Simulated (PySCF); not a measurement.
**UM06-2X/STO-3G run of C2H (SMILES [C]#C)**

What is the vertical doublet–quartet gap of C2H at UM06-2X/STO-3G? 

Program for the calculation: PySCF 2.14.0.

20 further runs of the same task are left out: 6 that didn't finish, 14 set aside as unsound or not needed.

## 1. The structure to begin with

The species is C2H (3 atoms), meant as a doublet with charge 0. SMILES: `[C]#C`. The coordinates come from a PBE0-D4/def2-TZVP relaxation.

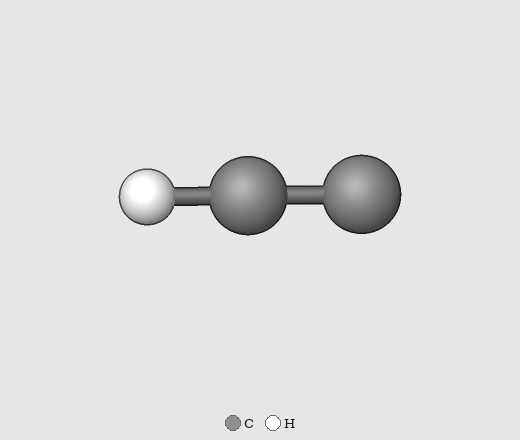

Viewed from a chosen angle; carbon grey, hydrogen white.

## 2. A single-point energy at UM06-2X/STO-3G

run.py reads:

```python
from pyscf import gto, dft

system = gto.Mole()
system.atom = [
    ('C', (0.615300, 0.875800, 0.435300)),
    ('C', (-0.023900, -0.034000, -0.016400)),
    ('H', (-0.591400, -0.841800, -0.418800)),
]
system.verbose = 3
system.spin = 1
system.max_memory = 1860
system.basis = 'sto-3g'
system.charge = 0
system.build()

mf = dft.UKS(system)
mf.xc = 'm06-2x'
mf.conv_tol = 1e-10
mf.grids.level = 5
mf.kernel()
if not mf.converged:
    mf = mf.newton().run(mf.mo_coeff, mf.mo_occ)

e_tot = mf.e_tot
print('E(%s) = %.9f' % ('M06-2X', e_tot))
```

Command:

```sh
$ OMP_NUM_THREADS=1 python run.py
```

The log of the run:

```text
WARN: HOMO -0.243979004940692 >= LUMO -0.243979004940693

converged SCF energy = -75.6372365449053  <S^2> = 0.77860296  2S+1 = 2.0284013
E(M06-2X) = -75.637236545
```

Wall time 3.9 s (1 thread of Arm Neoverse V1, shared host); peak memory 0.17 GiB.

## 3. The quartet

calc.py reads:

```python
from pyscf import gto, dft

mol = gto.Mole()
mol.atom = '''
C      1.162748     1.655022     0.822598
C     -0.045164    -0.064251    -0.030992
H     -1.117584    -1.590771    -0.791417
'''
mol.verbose = 3
mol.unit = 'bohr'
mol.spin = 3
mol.basis = 'sto-3g'
mol.max_memory = 1860
mol.build()

ks = dft.UKS(mol, xc='m06-2x')
ks.conv_tol = 1e-10
ks.grids.level = 5
ks.kernel()
if not ks.converged:
    ks = ks.newton().run(ks.mo_coeff, ks.mo_occ)

e_final = ks.e_tot
print(f'total energy: {e_final:.8f} hartree')
```

Command:

```sh
$ OMP_NUM_THREADS=1 python calc.py
```

The log of the run:

```text
WARN: HOMO 0.157364603681715 >= LUMO -0.253748516190811

WARN: HOMO 0.00423334145862619 >= LUMO -0.0283794635144885

WARN: HOMO -0.00554228574588023 >= LUMO -0.129976944607818

WARN: HOMO -0.00417526264641377 >= LUMO -0.124167455473747

WARN: HOMO -0.00389614443119335 >= LUMO -0.132933697523294

WARN: HOMO -0.00423607883370281 >= LUMO -0.13179250874954

WARN: HOMO -0.00438222604775174 >= LUMO -0.131178074077668

WARN: HOMO -0.00417372323583876 >= LUMO -0.132047355093835

WARN: HOMO -0.0040214130631917 >= LUMO -0.132101441205672

WARN: HOMO -0.0040790217618325 >= LUMO -0.132005651095858

WARN: HOMO -0.00407569135003638 >= LUMO -0.13207448481798

WARN: HOMO -0.00407374183565068 >= LUMO -0.132069030569134

WARN: HOMO -0.00407358804951063 >= LUMO -0.132068875919079

WARN: HOMO -0.0040735979631108 >= LUMO -0.132068169824094

WARN: HOMO -0.00407359992106482 >= LUMO -0.132068673234088

converged SCF energy = -75.3590970604239  <S^2> = 3.7523984  2S+1 = 4.001199
total energy: -75.35909706 hartree
```

Wall time 3.9 s (1 thread of Arm Neoverse V1, shared host); peak memory 0.17 GiB.

## 4. What came out

Level: UM06-2X/STO-3G.

```
                                        quantity         value
                           doublet: total energy  -75.63724 Eh
                          doublet: dipole moment        0.28 D
     doublet: HOMO energy (highest over α and β)      -7.79 eV
      doublet: LUMO energy (lowest over α and β)      -2.52 eV
                                   doublet: ⟨S²⟩         0.779
                           quartet: total energy  -75.35910 Eh
                          quartet: dipole moment        0.27 D
     quartet: HOMO energy (highest over α and β)      -0.11 eV
                                   quartet: ⟨S²⟩         3.752
vertical energy of the quartet above the doublet      7.569 eV
```

**Reading.** At this shape the quartet lies 7.57 eV (175 kcal/mol) above the doublet. In a minimal basis such a difference can be off by several eV, whatever the method. Mulliken charges (doublet) run from -0.14 on C2 to +0.12 on H3. Mulliken charges (quartet) run from -0.13 on C2 to +0.11 on H3; they depend strongly on the basis.
